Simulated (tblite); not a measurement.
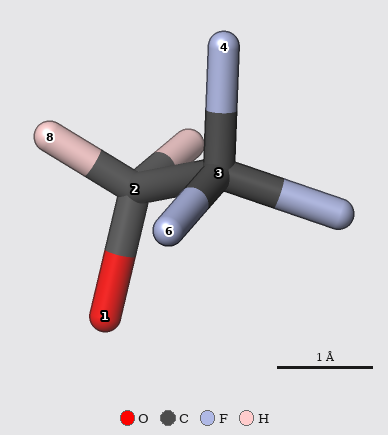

Fig. 1: The input geometry (stick view, seen at a tilt; atoms are numbered from 1 in the order of the input).

# Run report: C$_{2}$H$_{2}$F$_{3}$O, geometry relaxation

- system: C$_{2}$H$_{2}$F$_{3}$O, multiplicity 2
- method: GFN2-xTB geometry optimisation, gas phase (tblite 0.8.0)

The input:
```
{"job": {"kind": "relax", "xc": "GFN2-xTB", "basis": "xTB"}, "charge": 0, "multiplicity": 2}
O      0.656600     0.032300    -0.987800
C     -0.471000     0.679300    -0.458800
C     -1.379900    -0.263000     0.324800
F     -2.534100     0.405700     0.588300
F     -0.872800    -0.674300     1.493400
F     -1.713300    -1.339400    -0.396800
H     -0.185500     1.497700     0.245000
H     -1.033700     1.109400    -1.257600
```

The first line tells a small driver script what to run in tblite; the rest is the geometry in Å.

Launched with:
```bash
OMP_NUM_THREADS=1 python <driver script> task.json out
```

What the program printed:
```
step      E/eV     max force
  0    -638.22372    3.615
  1    -638.43461    0.528
  2    -638.44175    0.274
  3    -638.44604    0.228
  4    -638.45621    0.207
  5    -638.45762    0.135
  6    -638.45924    0.089
  7    -638.45965    0.071
  8    -638.45999    0.044
  9    -638.46008    0.030
 10    -638.46016    0.031
 11    -638.46022    0.026
 12    -638.46028    0.021
 13    -638.46032    0.018
 14    -638.46035    0.016
 15    -638.46037    0.018
 16    -638.46040    0.020
 17    -638.46043    0.020
 18    -638.46046    0.018
 19    -638.46048    0.011
 20    -638.46050    0.010
 21    -638.46051    0.010
```

Trajectory as extended XYZ (Å, eV, eV/Å), 22 frames, from step=0 to step=21:
```
8
Properties=species:S:1:pos:R:3:forces:R:3 step=0 energy=-638.22372
O     0.6566    0.0323   -0.9878   -2.3450   1.5550   1.2130
C    -0.4710    0.6793   -0.4588    3.1770  -1.7220  -0.0800
C    -1.3799   -0.2630    0.3248   -0.5690  -0.2930   0.0300
F    -2.5341    0.4057    0.5883    0.2720  -0.3270   0.1320
F    -0.8728   -0.6743    1.4934   -0.1980   0.1570  -0.4050
F    -1.7133   -1.3394   -0.3968    0.0340   0.1700   0.3170
H    -0.1855    1.4977    0.2450    0.1390  -0.1050  -0.3710
H    -1.0337    1.1094   -1.2576   -0.5100   0.5650  -0.8360
8
Properties=species:S:1:pos:R:3:forces:R:3 step=1 energy=-638.43461
O     0.6231    0.0545   -0.9705   -0.3010   0.3570   0.2470
C    -0.4256    0.6547   -0.4599    0.3720  -0.2110  -0.0170
C    -1.3881   -0.2672    0.3253   -0.1470  -0.0590  -0.1060
F    -2.5303    0.4010    0.5902    0.0910  -0.1270   0.1030
F    -0.8756   -0.6720    1.4876   -0.1050   0.0250  -0.0620
F    -1.7128   -1.3370   -0.3922   -0.1200  -0.1670   0.0980
H    -0.1835    1.4962    0.2397    0.1350   0.0320  -0.2950
H    -1.0410    1.1175   -1.2695    0.0740   0.1500   0.0310
8
Properties=species:S:1:pos:R:3:forces:R:3 step=2 energy=-638.44175
O     0.6177    0.0607   -0.9661    0.2160   0.0440  -0.0140
C    -0.4188    0.6509   -0.4602   -0.1780   0.0550   0.1210
C    -1.3906   -0.2682    0.3235   -0.0520  -0.0660  -0.0760
F    -2.5287    0.3988    0.5919    0.0070  -0.0670   0.0870
F    -0.8774   -0.6716    1.4865   -0.0780   0.0030  -0.0260
F    -1.7148   -1.3397   -0.3905   -0.1300  -0.1820   0.0640
H    -0.1812    1.4967    0.2347    0.1180   0.0840  -0.2330
H    -1.0398    1.1201   -1.2691    0.0960   0.1300   0.0770
8
Properties=species:S:1:pos:R:3:forces:R:3 step=3 energy=-638.44604
O     0.6190    0.0637   -0.9648    0.2250   0.0150  -0.0320
C    -0.4190    0.6502   -0.4584   -0.1940   0.0400   0.0540
C    -1.3924   -0.2696    0.3218   -0.0110  -0.0710  -0.0440
F    -2.5280    0.3970    0.5938   -0.0450  -0.0410   0.0680
F    -0.8792   -0.6714    1.4857   -0.0550  -0.0150  -0.0110
F    -1.7174   -1.3434   -0.3889   -0.1200  -0.1530   0.0550
H    -0.1786    1.4981    0.2294    0.1020   0.1120  -0.1710
H    -1.0380    1.1231   -1.2680    0.0960   0.1130   0.0810
8
Properties=species:S:1:pos:R:3:forces:R:3 step=4 energy=-638.45621
O     0.6278    0.0757   -0.9598    0.0930  -0.0280  -0.0080
C    -0.4225    0.6468   -0.4534   -0.0270  -0.0140  -0.2050
C    -1.3981   -0.2772    0.3150    0.0330  -0.0560   0.1060
F    -2.5284    0.3898    0.6025   -0.1300   0.0040  -0.0360
F    -0.8869   -0.6715    1.4826    0.0390  -0.0850   0.0400
F    -1.7304   -1.3605   -0.3815   -0.0550   0.0090   0.0380
H    -0.1664    1.5077    0.2066    0.0040   0.1060   0.0280
H    -1.0287    1.1370   -1.2614    0.0430   0.0650   0.0370
8
Properties=species:S:1:pos:R:3:forces:R:3 step=5 energy=-638.45762
O     0.6300    0.0769   -0.9592    0.0600  -0.0220   0.0030
C    -0.4230    0.6462   -0.4556    0.0150  -0.0160  -0.1330
C    -1.3985   -0.2789    0.3156    0.0200  -0.0150   0.0810
F    -2.5301    0.3888    0.6030   -0.0900  -0.0100  -0.0430
F    -0.8874   -0.6728    1.4828    0.0420  -0.0830   0.0440
F    -1.7328   -1.3625   -0.3800   -0.0420   0.0230   0.0390
H    -0.1648    1.5102    0.2040   -0.0180   0.0510   0.0100
H    -1.0270    1.1397   -1.2601    0.0130   0.0720  -0.0020
8
Properties=species:S:1:pos:R:3:forces:R:3 step=6 energy=-638.45924
O     0.6343    0.0782   -0.9581    0.0050  -0.0040   0.0190
C    -0.4230    0.6451   -0.4606    0.0440  -0.0120   0.0160
C    -1.3990   -0.2811    0.3181    0.0040   0.0360   0.0200
F    -2.5340    0.3869    0.6028    0.0020  -0.0300  -0.0360
F    -0.8870   -0.6764    1.4841    0.0240  -0.0520   0.0240
F    -1.7371   -1.3648   -0.3768   -0.0160   0.0360   0.0400
H    -0.1633    1.5142    0.2000   -0.0410  -0.0430  -0.0300
H    -1.0246    1.1455   -1.2589   -0.0210   0.0690  -0.0520
8
Properties=species:S:1:pos:R:3:forces:R:3 step=7 energy=-638.45965
O     0.6357    0.0784   -0.9575   -0.0060   0.0000   0.0220
C    -0.4225    0.6447   -0.4619    0.0200  -0.0050   0.0300
C    -1.3989   -0.2812    0.3192    0.0080   0.0310   0.0040
F    -2.5351    0.3860    0.6021    0.0240  -0.0240  -0.0220
F    -0.8865   -0.6783    1.4848    0.0100  -0.0300   0.0080
F    -1.7386   -1.3648   -0.3753   -0.0070   0.0290   0.0310
H    -0.1635    1.5147    0.1986   -0.0380  -0.0520  -0.0300
H    -1.0243    1.1481   -1.2593   -0.0120   0.0500  -0.0430
8
Properties=species:S:1:pos:R:3:forces:R:3 step=8 energy=-638.45999
O     0.6369    0.0784   -0.9567   -0.0110   0.0030   0.0210
C    -0.4219    0.6442   -0.4628   -0.0210  -0.0010   0.0090
C    -1.3985   -0.2807    0.3204    0.0130   0.0090  -0.0080
F    -2.5358    0.3848    0.6010    0.0310  -0.0020   0.0020
F    -0.8858   -0.6806    1.4856   -0.0030  -0.0010  -0.0080
F    -1.7400   -1.3640   -0.3734    0.0030   0.0080   0.0100
H    -0.1646    1.5142    0.1969   -0.0240  -0.0340  -0.0130
H    -1.0240    1.1515   -1.2605    0.0100   0.0170  -0.0130
8
Properties=species:S:1:pos:R:3:forces:R:3 step=9 energy=-638.46008
O     0.6369    0.0784   -0.9561   -0.0060   0.0020   0.0180
C    -0.4221    0.6441   -0.4629   -0.0280  -0.0030  -0.0090
C    -1.3981   -0.2804    0.3206    0.0100  -0.0020  -0.0060
F    -2.5354    0.3845    0.6007    0.0220   0.0090   0.0100
F    -0.8856   -0.6812    1.4857   -0.0020   0.0050  -0.0080
F    -1.7401   -1.3636   -0.3728    0.0040  -0.0020   0.0010
H    -0.1654    1.5134    0.1965   -0.0160  -0.0170  -0.0020
H    -1.0239    1.1524   -1.2611    0.0150   0.0080  -0.0040
8
Properties=species:S:1:pos:R:3:forces:R:3 step=10 energy=-638.46016
O     0.6368    0.0783   -0.9553    0.0020   0.0000   0.0130
C    -0.4228    0.6439   -0.4632   -0.0210  -0.0060  -0.0220
C    -1.3976   -0.2801    0.3206    0.0000  -0.0110  -0.0030
F    -2.5346    0.3846    0.6007    0.0080   0.0180   0.0160
F    -0.8854   -0.6815    1.4856    0.0040   0.0080  -0.0050
F    -1.7401   -1.3632   -0.3724    0.0030  -0.0120  -0.0080
H    -0.1664    1.5123    0.1963   -0.0100   0.0000   0.0100
H    -1.0235    1.1533   -1.2616    0.0130   0.0040  -0.0010
8
Properties=species:S:1:pos:R:3:forces:R:3 step=11 energy=-638.46022
O     0.6367    0.0783   -0.9544    0.0090  -0.0020   0.0080
C    -0.4237    0.6437   -0.4637   -0.0060  -0.0060  -0.0220
C    -1.3973   -0.2801    0.3205   -0.0090  -0.0130  -0.0010
F    -2.5338    0.3849    0.6010   -0.0020   0.0190   0.0170
F    -0.8853   -0.6816    1.4855    0.0090   0.0070  -0.0020
F    -1.7400   -1.3632   -0.3722    0.0000  -0.0160  -0.0110
H    -0.1674    1.5115    0.1961   -0.0070   0.0070   0.0140
H    -1.0230    1.1542   -1.2622    0.0060   0.0030  -0.0040
8
Properties=species:S:1:pos:R:3:forces:R:3 step=12 energy=-638.46028
O     0.6368    0.0784   -0.9533    0.0140  -0.0020   0.0030
C    -0.4247    0.6433   -0.4646    0.0110  -0.0030  -0.0110
C    -1.3971   -0.2803    0.3204   -0.0150  -0.0090  -0.0010
F    -2.5329    0.3856    0.6016   -0.0080   0.0140   0.0140
F    -0.8849   -0.6816    1.4852    0.0130   0.0050  -0.0020
F    -1.7401   -1.3635   -0.3721   -0.0050  -0.0140  -0.0080
H    -0.1686    1.5106    0.1962   -0.0070   0.0070   0.0130
H    -1.0223    1.1553   -1.2628   -0.0020   0.0020  -0.0090
8
Properties=species:S:1:pos:R:3:forces:R:3 step=13 energy=-638.46032
O     0.6372    0.0784   -0.9523    0.0130  -0.0010   0.0010
C    -0.4253    0.6429   -0.4655    0.0180   0.0000   0.0000
C    -1.3973   -0.2807    0.3203   -0.0130  -0.0010  -0.0030
F    -2.5324    0.3864    0.6024   -0.0080   0.0040   0.0090
F    -0.8844   -0.6815    1.4850    0.0120   0.0030  -0.0050
F    -1.7402   -1.3641   -0.3721   -0.0090  -0.0070  -0.0010
H    -0.1696    1.5101    0.1964   -0.0070   0.0030   0.0090
H    -1.0217    1.1562   -1.2635   -0.0050  -0.0010  -0.0100
8
Properties=species:S:1:pos:R:3:forces:R:3 step=14 energy=-638.46035
O     0.6377    0.0784   -0.9516    0.0090   0.0020   0.0010
C    -0.4254    0.6427   -0.4661    0.0140   0.0030   0.0070
C    -1.3976   -0.2810    0.3201   -0.0050   0.0050  -0.0050
F    -2.5322    0.3869    0.6031   -0.0050  -0.0050   0.0040
F    -0.8838   -0.6813    1.4847    0.0090   0.0020  -0.0090
F    -1.7405   -1.3646   -0.3722   -0.0130   0.0020   0.0050
H    -0.1704    1.5099    0.1966   -0.0060  -0.0020   0.0040
H    -1.0214    1.1567   -1.2641   -0.0030  -0.0060  -0.0080
8
Properties=species:S:1:pos:R:3:forces:R:3 step=15 energy=-638.46037
O     0.6383    0.0784   -0.9512    0.0040   0.0040   0.0020
C    -0.4253    0.6426   -0.4664    0.0050   0.0040   0.0070
C    -1.3979   -0.2811    0.3199    0.0020   0.0070  -0.0050
F    -2.5322    0.3872    0.6037   -0.0010  -0.0100   0.0000
F    -0.8833   -0.6812    1.4843    0.0060   0.0010  -0.0100
F    -1.7410   -1.3649   -0.3721   -0.0140   0.0070   0.0080
H    -0.1711    1.5097    0.1969   -0.0050  -0.0030   0.0010
H    -1.0213    1.1569   -1.2646    0.0030  -0.0100  -0.0030
8
Properties=species:S:1:pos:R:3:forces:R:3 step=16 energy=-638.46040
O     0.6390    0.0785   -0.9506   -0.0010   0.0070   0.0040
C    -0.4250    0.6426   -0.4666   -0.0060   0.0030   0.0050
C    -1.3982   -0.2811    0.3196    0.0080   0.0060  -0.0040
F    -2.5322    0.3873    0.6044    0.0030  -0.0110  -0.0030
F    -0.8825   -0.6811    1.4837    0.0030   0.0000  -0.0100
F    -1.7418   -1.3651   -0.3719   -0.0140   0.0110   0.0080
H    -0.1719    1.5095    0.1973   -0.0030  -0.0020  -0.0010
H    -1.0210    1.1570   -1.2653    0.0080  -0.0130   0.0010
8
Properties=species:S:1:pos:R:3:forces:R:3 step=17 energy=-638.46043
O     0.6399    0.0788   -0.9498   -0.0050   0.0080   0.0050
C    -0.4248    0.6426   -0.4669   -0.0160   0.0020   0.0010
C    -1.3985   -0.2810    0.3191    0.0110   0.0020  -0.0010
F    -2.5322    0.3873    0.6052    0.0050  -0.0070  -0.0050
F    -0.8815   -0.6809    1.4827    0.0030  -0.0020  -0.0060
F    -1.7431   -1.3651   -0.3715   -0.0120   0.0110   0.0040
H    -0.1731    1.5092    0.1979    0.0000   0.0010  -0.0020
H    -1.0205    1.1568   -1.2661    0.0130  -0.0150   0.0040
8
Properties=species:S:1:pos:R:3:forces:R:3 step=18 energy=-638.46046
O     0.6408    0.0792   -0.9487   -0.0070   0.0080   0.0060
C    -0.4248    0.6426   -0.4672   -0.0180   0.0000  -0.0010
C    -1.3986   -0.2808    0.3186    0.0090  -0.0030   0.0040
F    -2.5320    0.3872    0.6060    0.0060  -0.0010  -0.0050
F    -0.8802   -0.6807    1.4815    0.0030  -0.0040   0.0000
F    -1.7448   -1.3650   -0.3710   -0.0070   0.0080  -0.0030
H    -0.1744    1.5088    0.1984    0.0020   0.0050  -0.0030
H    -1.0198    1.1564   -1.2670    0.0120  -0.0130   0.0030
8
Properties=species:S:1:pos:R:3:forces:R:3 step=19 energy=-638.46048
O     0.6413    0.0797   -0.9478   -0.0050   0.0050   0.0050
C    -0.4250    0.6426   -0.4673   -0.0110  -0.0010   0.0000
C    -1.3985   -0.2807    0.3183    0.0030  -0.0060   0.0060
F    -2.5317    0.3871    0.6065    0.0040   0.0050  -0.0020
F    -0.8792   -0.6807    1.4807    0.0040  -0.0070   0.0050
F    -1.7461   -1.3647   -0.3707   -0.0030   0.0040  -0.0080
H    -0.1753    1.5086    0.1987    0.0020   0.0080  -0.0040
H    -1.0190    1.1559   -1.2677    0.0060  -0.0080  -0.0020
8
Properties=species:S:1:pos:R:3:forces:R:3 step=20 energy=-638.46050
O     0.6415    0.0801   -0.9472   -0.0010   0.0020   0.0040
C    -0.4254    0.6426   -0.4673   -0.0010  -0.0010   0.0030
C    -1.3984   -0.2808    0.3183   -0.0020  -0.0050   0.0060
F    -2.5315    0.3872    0.6067    0.0020   0.0070   0.0010
F    -0.8786   -0.6808    1.4803    0.0030  -0.0080   0.0060
F    -1.7469   -1.3645   -0.3707    0.0000   0.0010  -0.0090
H    -0.1758    1.5086    0.1987    0.0000   0.0080  -0.0050
H    -1.0185    1.1554   -1.2681   -0.0010  -0.0040  -0.0060
8
Properties=species:S:1:pos:R:3:forces:R:3 step=21 energy=-638.46051
O     0.6416    0.0804   -0.9467    0.0030  -0.0010   0.0030
C    -0.4257    0.6425   -0.4673    0.0070   0.0000   0.0040
C    -1.3984   -0.2809    0.3183   -0.0050  -0.0020   0.0040
F    -2.5313    0.3873    0.6069    0.0010   0.0070   0.0050
F    -0.8781   -0.6811    1.4801    0.0000  -0.0090   0.0040
F    -1.7475   -1.3643   -0.3708    0.0020   0.0000  -0.0070
H    -0.1761    1.5088    0.1986   -0.0020   0.0070  -0.0050
H    -1.0181    1.1549   -1.2685   -0.0060  -0.0020  -0.0070
```

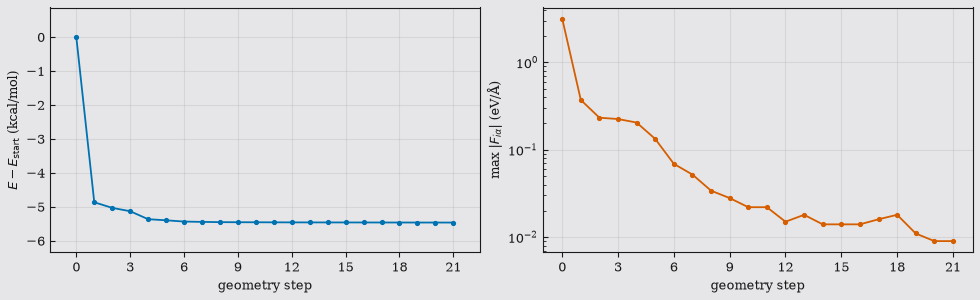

Fig. 2: Progress of the relaxation, step by step (steps are counted from 0).

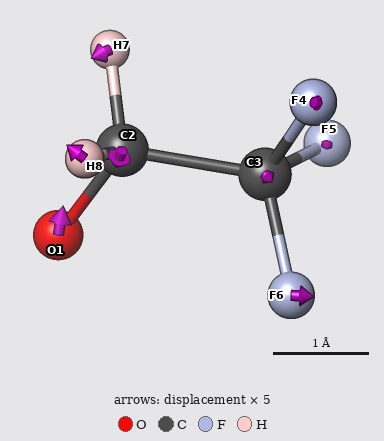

Fig. 3: The starting structure with the displacements as pink arrows, magnified 5 times (ball-and-stick view, seen at a tilt). The two geometries are laid on each other by the best rigid fit. O1 moves most after the best rigid fit: 0.065 Å. By element the largest moves are O 0.065 Å, C 0.059 Å, F 0.050 Å, H 0.049 Å. Distances before and after: O1–C2 1.404 → 1.298 Å, C2–H8 1.068 → 1.120 Å, C2–C3 1.526 → 1.554 Å, C3–F4 1.360 → 1.347 Å. Among the angles that change: H7–C2–H8 108.1° → 100.9°, O1–C2–C3 112.8° → 116.4°, O1–C2–H8 109.1° → 111.6°. After 21 geometry steps the energy has fallen by 5.46 kcal/mol. Largest force component: 3.2 eV/Å at the start, 0.009 eV/Å at the end. (Atoms are counted from 1 in the order of the input.)

Results in brief:

- outcome: converged
- total energy: −638.4605 eV
- hardware: 1 CPU thread, shared host
- peak memory: 0.31 GiB

Cost: the GFN2-xTB geometry optimisation behind this (8 atoms in its input) took 0.07 s of wall time on one thread of Arm Neoverse V1. The machine was shared with other jobs, which can slow a run.
